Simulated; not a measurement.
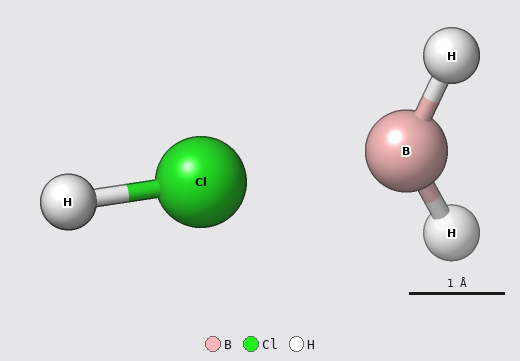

Figure 1. The structure as given in the input (ball-and-stick view, seen at a tilt). Bond lengths as drawn: B–H 1.18 Å and Cl–H 1.46 Å.

# Molecular dynamics of BH3Cl (part 1 of 3)

BH3Cl, multiplicity 2, computed with UKS B3LYP-D4/def2-mTZVP.

It belongs to a series of runs on one base structure; here: dynamics from the highest image of the converged band.

What the program printed
```
Engine: dft, aarch64-unknown-linux-gnu
Functional definition: B3LYP
  parameter a0 = 0.2
  parameter ax = 0.72
  parameter ac = 0.81
  exchange = (1 - a0 - ax)*slater_x + ax*b88_x + a0*exact_x
  correlation = (1 - ac)*vwn_rpa_c + ac*lyp_c
505 factors; integrals over basis functions are off by at most 4.5e-4 eV
mean field evaluation 1: about -13244.3890 eV, gradient 1.0e1 eV
mean field evaluation 2: about -13244.4585 eV, gradient 1.0e1 eV
mean field evaluation 4: about -13245.2098 eV, gradient 7.0e-1 eV
mean field evaluation 8: about -13245.2414 eV, gradient 1.1e-2 eV
mean field evaluation 16: about -13245.2414 eV, gradient 2.1e-5 eV
mean field -13245.24139075 eV, -486.7536431628 hartree, gradient 2.1e-5 eV, S^2 0.760925; 2 other end points of the search recorded, 0 dependent functions left out
the calculation of the forces begins
reference -13245.24162444 eV, -486.7536517509 hartree; 13, 12 occupied and 37, 38 virtual orbitals, 505 factors
md step     0: t =     0.00 fs  T =   300.0 K  F+E_penalty+E_count = -13245.32224781 eV  E_kin = 0.116334 eV  conserved = -13245.20591381 eV  (40 SCF iters)
these checks for a lower state are left out or cut short: starts, cluster_reference, orbital_swaps, neighbouring_geometries, increment
505 factors; integrals over basis functions are off by at most 4.6e-4 eV
mean field -13245.23842511 eV, -486.7535341777 hartree, gradient 2.0e-5 eV, S^2 0.760291; 0 other end points of the search recorded, 0 dependent functions left out
the calculation of the forces begins
reference -13245.23865892 eV, -486.7535427701 hartree; 13, 12 occupied and 37, 38 virtual orbitals, 505 factors
md step     1: t =     0.50 fs  T =   292.2 K  F+E_penalty+E_count = -13245.31921014 eV  E_kin = 0.113294 eV  conserved = -13245.20591660 eV  (34 SCF iters, 3 dispersion substeps)
[... from here on the SCF iterations and repeated set-up lines of each step are left out, up to the last step ...]
md step     2: t =     1.00 fs  T =   269.6 K  F+E_penalty+E_count = -13245.31037756 eV  E_kin = 0.104539 eV  conserved = -13245.20583851 eV  (36 SCF iters, 3 dispersion substeps)
md step     3: t =     1.50 fs  T =   235.8 K  F+E_penalty+E_count = -13245.29713324 eV  E_kin = 0.091443 eV  conserved = -13245.20569037 eV  (36 SCF iters, 3 dispersion substeps)
md step     4: t =     2.00 fs  T =   197.1 K  F+E_penalty+E_count = -13245.28192473 eV  E_kin = 0.076417 eV  conserved = -13245.20550803 eV  (30 SCF iters, 3 dispersion substeps)
md step     5: t =     2.50 fs  T =   160.8 K  F+E_penalty+E_count = -13245.26769261 eV  E_kin = 0.062350 eV  conserved = -13245.20534301 eV  (31 SCF iters, 3 dispersion substeps)
md step     6: t =     3.00 fs  T =   133.7 K  F+E_penalty+E_count = -13245.25707120 eV  E_kin = 0.051828 eV  conserved = -13245.20524318 eV  (31 SCF iters, 3 dispersion substeps)
md step     7: t =     3.50 fs  T =   119.7 K  F+E_penalty+E_count = -13245.25165614 eV  E_kin = 0.046424 eV  conserved = -13245.20523246 eV  (31 SCF iters, 3 dispersion substeps)
md step     8: t =     4.00 fs  T =   119.5 K  F+E_penalty+E_count = -13245.25163784 eV  E_kin = 0.046335 eV  conserved = -13245.20530241 eV  (31 SCF iters, 3 dispersion substeps)
md step     9: t =     4.50 fs  T =   130.2 K  F+E_penalty+E_count = -13245.25592813 eV  E_kin = 0.050508 eV  conserved = -13245.20541980 eV  (29 SCF iters, 3 dispersion substeps)
md step    10: t =     5.00 fs  T =   147.3 K  F+E_penalty+E_count = -13245.26266859 eV  E_kin = 0.057125 eV  conserved = -13245.20554393 eV  (30 SCF iters, 3 dispersion substeps)
md step    11: t =     5.50 fs  T =   165.6 K  F+E_penalty+E_count = -13245.26986373 eV  E_kin = 0.064222 eV  conserved = -13245.20564216 eV  (30 SCF iters, 3 dispersion substeps)
md step    12: t =     6.00 fs  T =   181.0 K  F+E_penalty+E_count = -13245.27589961 eV  E_kin = 0.070203 eV  conserved = -13245.20569708 eV  (30 SCF iters, 3 dispersion substeps)
md step    13: t =     6.50 fs  T =   191.2 K  F+E_penalty+E_count = -13245.27983047 eV  E_kin = 0.074125 eV  conserved = -13245.20570577 eV  (31 SCF iters, 3 dispersion substeps)
md step    14: t =     7.00 fs  T =   195.4 K  F+E_penalty+E_count = -13245.28143555 eV  E_kin = 0.075760 eV  conserved = -13245.20567541 eV  (30 SCF iters, 3 dispersion substeps)
md step    15: t =     7.50 fs  T =   194.7 K  F+E_penalty+E_count = -13245.28111054 eV  E_kin = 0.075492 eV  conserved = -13245.20561879 eV  (30 SCF iters, 3 dispersion substeps)
md step    16: t =     8.00 fs  T =   191.1 K  F+E_penalty+E_count = -13245.27966505 eV  E_kin = 0.074114 eV  conserved = -13245.20555106 eV  (29 SCF iters, 3 dispersion substeps)
md step    17: t =     8.50 fs  T =   187.2 K  F+E_penalty+E_count = -13245.27808194 eV  E_kin = 0.072595 eV  conserved = -13245.20548735 eV  (30 SCF iters, 3 dispersion substeps)
md step    18: t =     9.00 fs  T =   185.2 K  F+E_penalty+E_count = -13245.27727702 eV  E_kin = 0.071836 eV  conserved = -13245.20544123 eV  (30 SCF iters, 3 dispersion substeps)
md step    19: t =     9.50 fs  T =   186.9 K  F+E_penalty+E_count = -13245.27788674 eV  E_kin = 0.072464 eV  conserved = -13245.20542316 eV  (30 SCF iters, 3 dispersion substeps)
md step    20: t =    10.00 fs  T =   192.6 K  F+E_penalty+E_count = -13245.28010720 eV  E_kin = 0.074668 eV  conserved = -13245.20543909 eV  (30 SCF iters, 3 dispersion substeps)
md step    21: t =    10.50 fs  T =   201.4 K  F+E_penalty+E_count = -13245.28360681 eV  E_kin = 0.078118 eV  conserved = -13245.20548906 eV  (29 SCF iters, 3 dispersion substeps)
md step    22: t =    11.00 fs  T =   211.4 K  F+E_penalty+E_count = -13245.28753451 eV  E_kin = 0.081969 eV  conserved = -13245.20556582 eV  (28 SCF iters, 3 dispersion substeps)
md step    23: t =    11.50 fs  T =   219.2 K  F+E_penalty+E_count = -13245.29064309 eV  E_kin = 0.084989 eV  conserved = -13245.20565419 eV  (29 SCF iters, 3 dispersion substeps)
md step    24: t =    12.00 fs  T =   221.3 K  F+E_penalty+E_count = -13245.29153639 eV  E_kin = 0.085805 eV  conserved = -13245.20573167 eV  (29 SCF iters, 3 dispersion substeps)
md step    25: t =    12.50 fs  T =   214.7 K  F+E_penalty+E_count = -13245.28902523 eV  E_kin = 0.083253 eV  conserved = -13245.20577216 eV  (40 SCF iters, 3 dispersion substeps)
md step    26: t =    13.00 fs  T =   198.0 K  F+E_penalty+E_count = -13245.28253057 eV  E_kin = 0.076777 eV  conserved = -13245.20575325 eV  (31 SCF iters, 3 dispersion substeps)
md step    27: t =    13.50 fs  T =   172.1 K  F+E_penalty+E_count = -13245.27241856 eV  E_kin = 0.066752 eV  conserved = -13245.20566617 eV  (30 SCF iters, 3 dispersion substeps)
md step    28: t =    14.00 fs  T =   140.8 K  F+E_penalty+E_count = -13245.26011394 eV  E_kin = 0.054589 eV  conserved = -13245.20552494 eV  (29 SCF iters, 3 dispersion substeps)
md step    29: t =    14.50 fs  T =   109.6 K  F+E_penalty+E_count = -13245.24786248 eV  E_kin = 0.042495 eV  conserved = -13245.20536754 eV  (29 SCF iters, 3 dispersion substeps)
md step    30: t =    15.00 fs  T =    84.8 K  F+E_penalty+E_count = -13245.23813360 eV  E_kin = 0.032889 eV  conserved = -13245.20524481 eV  (29 SCF iters, 3 dispersion substeps)
md step    31: t =    15.50 fs  T =    71.3 K  F+E_penalty+E_count = -13245.23283933 eV  E_kin = 0.027640 eV  conserved = -13245.20519911 eV  (29 SCF iters, 3 dispersion substeps)
md step    32: t =    16.00 fs  T =    70.8 K  F+E_penalty+E_count = -13245.23269056 eV  E_kin = 0.027447 eV  conserved = -13245.20524402 eV  (29 SCF iters, 3 dispersion substeps)
md step    33: t =    16.50 fs  T =    81.6 K  F+E_penalty+E_count = -13245.23698953 eV  E_kin = 0.031631 eV  conserved = -13245.20535827 eV  (28 SCF iters, 3 dispersion substeps)
md step    34: t =    17.00 fs  T =    99.2 K  F+E_penalty+E_count = -13245.24394906 eV  E_kin = 0.038451 eV  conserved = -13245.20549763 eV  (29 SCF iters, 3 dispersion substeps)
md step    35: t =    17.50 fs  T =   118.0 K  F+E_penalty+E_count = -13245.25136545 eV  E_kin = 0.045749 eV  conserved = -13245.20561595 eV  (28 SCF iters, 3 dispersion substeps)
md step    36: t =    18.00 fs  T =   133.2 K  F+E_penalty+E_count = -13245.25733155 eV  E_kin = 0.051649 eV  conserved = -13245.20568250 eV  (29 SCF iters, 3 dispersion substeps)
md step    37: t =    18.50 fs  T =   141.9 K  F+E_penalty+E_count = -13245.26072595 eV  E_kin = 0.055038 eV  conserved = -13245.20568809 eV  (29 SCF iters, 3 dispersion substeps)
md step    38: t =    19.00 fs  T =   143.7 K  F+E_penalty+E_count = -13245.26137677 eV  E_kin = 0.055736 eV  conserved = -13245.20564109 eV  (29 SCF iters, 3 dispersion substeps)
md step    39: t =    19.50 fs  T =   140.3 K  F+E_penalty+E_count = -13245.25994910 eV  E_kin = 0.054390 eV  conserved = -13245.20555951 eV  (29 SCF iters, 3 dispersion substeps)
md step    40: t =    20.00 fs  T =   134.6 K  F+E_penalty+E_count = -13245.25767286 eV  E_kin = 0.052209 eV  conserved = -13245.20546382 eV  (27 SCF iters, 3 dispersion substeps)
md step    41: t =    20.50 fs  T =   130.6 K  F+E_penalty+E_count = -13245.25602246 eV  E_kin = 0.050650 eV  conserved = -13245.20537255 eV  (28 SCF iters, 3 dispersion substeps)
md step    42: t =    21.00 fs  T =   131.8 K  F+E_penalty+E_count = -13245.25641991 eV  E_kin = 0.051119 eV  conserved = -13245.20530057 eV  (27 SCF iters, 3 dispersion substeps)
md step    43: t =    21.50 fs  T =   141.2 K  F+E_penalty+E_count = -13245.25999434 eV  E_kin = 0.054736 eV  conserved = -13245.20525839 eV  (27 SCF iters, 3 dispersion substeps)
md step    44: t =    22.00 fs  T =   160.3 K  F+E_penalty+E_count = -13245.26741030 eV  E_kin = 0.062158 eV  conserved = -13245.20525229 eV  (27 SCF iters, 3 dispersion substeps)
md step    45: t =    22.50 fs  T =   189.5 K  F+E_penalty+E_count = -13245.27876797 eV  E_kin = 0.073484 eV  conserved = -13245.20528350 eV  (27 SCF iters, 3 dispersion substeps)
md step    46: t =    23.00 fs  T =   227.5 K  F+E_penalty+E_count = -13245.29358453 eV  E_kin = 0.088237 eV  conserved = -13245.20534759 eV  (27 SCF iters, 3 dispersion substeps)
md step    47: t =    23.50 fs  T =   271.9 K  F+E_penalty+E_count = -13245.31086837 eV  E_kin = 0.105435 eV  conserved = -13245.20543354 eV  (27 SCF iters, 3 dispersion substeps)
md step    48: t =    24.00 fs  T =   319.2 K  F+E_penalty+E_count = -13245.32929910 eV  E_kin = 0.123776 eV  conserved = -13245.20552343 eV  (27 SCF iters, 3 dispersion substeps)
md step    49: t =    24.50 fs  T =   366.0 K  F+E_penalty+E_count = -13245.34751444 eV  E_kin = 0.141920 eV  conserved = -13245.20559435 eV  (26 SCF iters, 3 dispersion substeps)
md step    50: t =    25.00 fs  T =   409.6 K  F+E_penalty+E_count = -13245.36447292 eV  E_kin = 0.158851 eV  conserved = -13245.20562239 eV  (27 SCF iters, 3 dispersion substeps)
md step    51: t =    25.50 fs  T =   449.3 K  F+E_penalty+E_count = -13245.37981938 eV  E_kin = 0.174228 eV  conserved = -13245.20559102 eV  (27 SCF iters, 3 dispersion substeps)
md step    52: t =    26.00 fs  T =   486.4 K  F+E_penalty+E_count = -13245.39413139 eV  E_kin = 0.188632 eV  conserved = -13245.20549925 eV  (27 SCF iters, 3 dispersion substeps)
md step    53: t =    26.50 fs  T =   524.9 K  F+E_penalty+E_count = -13245.40891962 eV  E_kin = 0.203553 eV  conserved = -13245.20536674 eV  (27 SCF iters, 3 dispersion substeps)
md step    54: t =    27.00 fs  T =   570.1 K  F+E_penalty+E_count = -13245.42631155 eV  E_kin = 0.221081 eV  conserved = -13245.20523037 eV  (28 SCF iters, 3 dispersion substeps)
md step    55: t =    27.50 fs  T =   627.5 K  F+E_penalty+E_count = -13245.44847858 eV  E_kin = 0.243348 eV  conserved = -13245.20513085 eV  (27 SCF iters, 3 dispersion substeps)
md step    56: t =    28.00 fs  T =   701.2 K  F+E_penalty+E_count = -13245.47700994 eV  E_kin = 0.271915 eV  conserved = -13245.20509544 eV  (27 SCF iters, 3 dispersion substeps)
md step    57: t =    28.50 fs  T =   792.6 K  F+E_penalty+E_count = -13245.51249307 eV  E_kin = 0.307367 eV  conserved = -13245.20512656 eV  (27 SCF iters, 3 dispersion substeps)
md step    58: t =    29.00 fs  T =   900.7 K  F+E_penalty+E_count = -13245.55447051 eV  E_kin = 0.349267 eV  conserved = -13245.20520382 eV  (27 SCF iters, 3 dispersion substeps)
md step    59: t =    29.50 fs  T =  1022.4 K  F+E_penalty+E_count = -13245.60175292 eV  E_kin = 0.396456 eV  conserved = -13245.20529661 eV  (26 SCF iters, 3 dispersion substeps)
md step    60: t =    30.00 fs  T =  1154.1 K  F+E_penalty+E_count = -13245.65290595 eV  E_kin = 0.447528 eV  conserved = -13245.20537821 eV  (32 SCF iters, 3 dispersion substeps)
md step    61: t =    30.50 fs  T =  1292.6 K  F+E_penalty+E_count = -13245.70668793 eV  E_kin = 0.501254 eV  conserved = -13245.20543390 eV  (31 SCF iters, 3 dispersion substeps)
md step    62: t =    31.00 fs  T =  1436.0 K  F+E_penalty+E_count = -13245.76229763 eV  E_kin = 0.556836 eV  conserved = -13245.20546121 eV  (31 SCF iters, 3 dispersion substeps)
md step    63: t =    31.50 fs  T =  1583.2 K  F+E_penalty+E_count = -13245.81941823 eV  E_kin = 0.613952 eV  conserved = -13245.20546573 eV  (31 SCF iters, 3 dispersion substeps)
md step    64: t =    32.00 fs  T =  1734.7 K  F+E_penalty+E_count = -13245.87812462 eV  E_kin = 0.672667 eV  conserved = -13245.20545721 eV  (30 SCF iters, 3 dispersion substeps)
md step    65: t =    32.50 fs  T =  1891.0 K  F+E_penalty+E_count = -13245.93872447 eV  E_kin = 0.733278 eV  conserved = -13245.20544649 eV  (30 SCF iters, 3 dispersion substeps)
md step    66: t =    33.00 fs  T =  2053.1 K  F+E_penalty+E_count = -13246.00157719 eV  E_kin = 0.796132 eV  conserved = -13245.20544517 eV  (30 SCF iters, 3 dispersion substeps)
md step    67: t =    33.50 fs  T =  2221.5 K  F+E_penalty+E_count = -13246.06690657 eV  E_kin = 0.861443 eV  conserved = -13245.20546386 eV  (30 SCF iters, 3 dispersion substeps)
md step    68: t =    34.00 fs  T =  2396.0 K  F+E_penalty+E_count = -13246.13462580 eV  E_kin = 0.929114 eV  conserved = -13245.20551163 eV  (30 SCF iters, 3 dispersion substeps)
md step    69: t =    34.50 fs  T =  2575.2 K  F+E_penalty+E_count = -13246.20418910 eV  E_kin = 0.998594 eV  conserved = -13245.20559496 eV  (30 SCF iters, 3 dispersion substeps)
md step    70: t =    35.00 fs  T =  2756.1 K  F+E_penalty+E_count = -13246.27448876 eV  E_kin = 1.068772 eV  conserved = -13245.20571630 eV  (30 SCF iters, 3 dispersion substeps)
md step    71: t =    35.50 fs  T =  2934.5 K  F+E_penalty+E_count = -13246.34382236 eV  E_kin = 1.137950 eV  conserved = -13245.20587279 eV  (30 SCF iters, 3 dispersion substeps)
md step    72: t =    36.00 fs  T =  3104.6 K  F+E_penalty+E_count = -13246.40994964 eV  E_kin = 1.203896 eV  conserved = -13245.20605351 eV  (30 SCF iters, 3 dispersion substeps)
md step    73: t =    36.50 fs  T =  3259.6 K  F+E_penalty+E_count = -13246.47025331 eV  E_kin = 1.264009 eV  conserved = -13245.20624468 eV  (30 SCF iters, 3 dispersion substeps)
md step    74: t =    37.00 fs  T =  3392.5 K  F+E_penalty+E_count = -13246.52197501 eV  E_kin = 1.315548 eV  conserved = -13245.20642657 eV  (26 SCF iters, 3 dispersion substeps)
md step    75: t =    37.50 fs  T =  3496.7 K  F+E_penalty+E_count = -13246.56252036 eV  E_kin = 1.355938 eV  conserved = -13245.20658224 eV  (29 SCF iters, 3 dispersion substeps)
md step    76: t =    38.00 fs  T =  3566.6 K  F+E_penalty+E_count = -13246.58975801 eV  E_kin = 1.383061 eV  conserved = -13245.20669693 eV  (30 SCF iters, 3 dispersion substeps)
md step    77: t =    38.50 fs  T =  3598.7 K  F+E_penalty+E_count = -13246.60224919 eV  E_kin = 1.395486 eV  conserved = -13245.20676308 eV  (29 SCF iters, 3 dispersion substeps)
md step    78: t =    39.00 fs  T =  3591.1 K  F+E_penalty+E_count = -13246.59933708 eV  E_kin = 1.392550 eV  conserved = -13245.20678734 eV  (29 SCF iters, 3 dispersion substeps)
md step    79: t =    39.50 fs  T =  3544.0 K  F+E_penalty+E_count = -13246.58105655 eV  E_kin = 1.374274 eV  conserved = -13245.20678300 eV  (30 SCF iters, 3 dispersion substeps)
md step    80: t =    40.00 fs  T =  3458.6 K  F+E_penalty+E_count = -13246.54792442 eV  E_kin = 1.341159 eV  conserved = -13245.20676505 eV  (30 SCF iters, 3 dispersion substeps)
md step    81: t =    40.50 fs  T =  3336.9 K  F+E_penalty+E_count = -13246.50070993 eV  E_kin = 1.293971 eV  conserved = -13245.20673909 eV  (30 SCF iters, 3 dispersion substeps)
md step    82: t =    41.00 fs  T =  3181.3 K  F+E_penalty+E_count = -13246.44032972 eV  E_kin = 1.233629 eV  conserved = -13245.20670059 eV  (30 SCF iters, 3 dispersion substeps)
md step    83: t =    41.50 fs  T =  2994.7 K  F+E_penalty+E_count = -13246.36792245 eV  E_kin = 1.161291 eV  conserved = -13245.20663174 eV  (29 SCF iters, 3 dispersion substeps)
md step    84: t =    42.00 fs  T =  2781.4 K  F+E_penalty+E_count = -13246.28508758 eV  E_kin = 1.078575 eV  conserved = -13245.20651283 eV  (30 SCF iters, 3 dispersion substeps)
md step    85: t =    42.50 fs  T =  2547.4 K  F+E_penalty+E_count = -13246.19416755 eV  E_kin = 0.987839 eV  conserved = -13245.20632894 eV  (29 SCF iters, 3 dispersion substeps)
md step    86: t =    43.00 fs  T =  2301.3 K  F+E_penalty+E_count = -13246.09846657 eV  E_kin = 0.892392 eV  conserved = -13245.20607435 eV  (28 SCF iters, 3 dispersion substeps)
md step    87: t =    43.50 fs  T =  2054.2 K  F+E_penalty+E_count = -13246.00232419 eV  E_kin = 0.796567 eV  conserved = -13245.20575672 eV  (29 SCF iters, 3 dispersion substeps)
md step    88: t =    44.00 fs  T =  1819.6 K  F+E_penalty+E_count = -13245.91098619 eV  E_kin = 0.705587 eV  conserved = -13245.20539871 eV  (29 SCF iters, 3 dispersion substeps)
md step    89: t =    44.50 fs  T =  1612.3 K  F+E_penalty+E_count = -13245.83024828 eV  E_kin = 0.625211 eV  conserved = -13245.20503681 eV  (24 SCF iters, 3 dispersion substeps)
md step    90: t =    45.00 fs  T =  1447.1 K  F+E_penalty+E_count = -13245.76589170 eV  E_kin = 0.561175 eV  conserved = -13245.20471673 eV  (23 SCF iters, 3 dispersion substeps)
md step    91: t =    45.50 fs  T =  1337.1 K  F+E_penalty+E_count = -13245.72298436 eV  E_kin = 0.518500 eV  conserved = -13245.20448472 eV  (23 SCF iters, 3 dispersion substeps)
md step    92: t =    46.00 fs  T =  1291.4 K  F+E_penalty+E_count = -13245.70517551 eV  E_kin = 0.500798 eV  conserved = -13245.20437757 eV  (23 SCF iters, 3 dispersion substeps)
md step    93: t =    46.50 fs  T =  1314.5 K  F+E_penalty+E_count = -13245.71413326 eV  E_kin = 0.509719 eV  conserved = -13245.20441416 eV  (26 SCF iters, 3 dispersion substeps)
md step    94: t =    47.00 fs  T =  1404.6 K  F+E_penalty+E_count = -13245.74925457 eV  E_kin = 0.544664 eV  conserved = -13245.20459036 eV  (23 SCF iters, 3 dispersion substeps)
md step    95: t =    47.50 fs  T =  1554.6 K  F+E_penalty+E_count = -13245.80772357 eV  E_kin = 0.602844 eV  conserved = -13245.20487969 eV  (23 SCF iters, 3 dispersion substeps)
md step    96: t =    48.00 fs  T =  1752.7 K  F+E_penalty+E_count = -13245.88491061 eV  E_kin = 0.679672 eV  conserved = -13245.20523905 eV  (23 SCF iters, 3 dispersion substeps)
md step    97: t =    48.50 fs  T =  1984.1 K  F+E_penalty+E_count = -13245.97502596 eV  E_kin = 0.769408 eV  conserved = -13245.20561760 eV  (23 SCF iters, 3 dispersion substeps)
md step    98: t =    49.00 fs  T =  2233.0 K  F+E_penalty+E_count = -13246.07189092 eV  E_kin = 0.865923 eV  conserved = -13245.20596837 eV  (28 SCF iters, 3 dispersion substeps)
md step    99: t =    49.50 fs  T =  2484.4 K  F+E_penalty+E_count = -13246.16966608 eV  E_kin = 0.963409 eV  conserved = -13245.20625712 eV  (28 SCF iters, 3 dispersion substeps)
md step   100: t =    50.00 fs  T =  2725.6 K  F+E_penalty+E_count = -13246.26339976 eV  E_kin = 1.056934 eV  conserved = -13245.20646545 eV  (28 SCF iters, 3 dispersion substeps)
md step   101: t =    50.50 fs  T =  2946.9 K  F+E_penalty+E_count = -13246.34932546 eV  E_kin = 1.142733 eV  conserved = -13245.20659264 eV  (27 SCF iters, 3 dispersion substeps)
md step   102: t =    51.00 fs  T =  3141.6 K  F+E_penalty+E_count = -13246.42489993 eV  E_kin = 1.218249 eV  conserved = -13245.20665053 eV  (27 SCF iters, 3 dispersion substeps)
md step   103: t =    51.50 fs  T =  3306.0 K  F+E_penalty+E_count = -13246.48865014 eV  E_kin = 1.281994 eV  conserved = -13245.20665633 eV  (27 SCF iters, 3 dispersion substeps)
md step   104: t =    52.00 fs  T =  3438.3 K  F+E_penalty+E_count = -13246.53993566 eV  E_kin = 1.333310 eV  conserved = -13245.20662539 eV  (27 SCF iters, 3 dispersion substeps)
md step   105: t =    52.50 fs  T =  3538.5 K  F+E_penalty+E_count = -13246.57873049 eV  E_kin = 1.372164 eV  conserved = -13245.20656656 eV  (27 SCF iters, 3 dispersion substeps)
md step   106: t =    53.00 fs  T =  3607.7 K  F+E_penalty+E_count = -13246.60548212 eV  E_kin = 1.398997 eV  conserved = -13245.20648544 eV  (26 SCF iters, 3 dispersion substeps)
md step   107: t =    53.50 fs  T =  3648.0 K  F+E_penalty+E_count = -13246.62102355 eV  E_kin = 1.414636 eV  conserved = -13245.20638737 eV  (27 SCF iters, 3 dispersion substeps)
```

Time and hardware: the B3LYP-D4/def2-mTZVP dynamics run behind this (5 atoms in its input) took 4.8 min of wall time on one thread of Arm Neoverse V2, with a peak memory of 0.1 GiB. The command was `dft run input.yaml --threads 1 --pin off --max-ram 2048MiB --backend cpu --events-out ev --progress --plain --runs-dir out`. The host was shared, so the time is rough. The program was a development build.
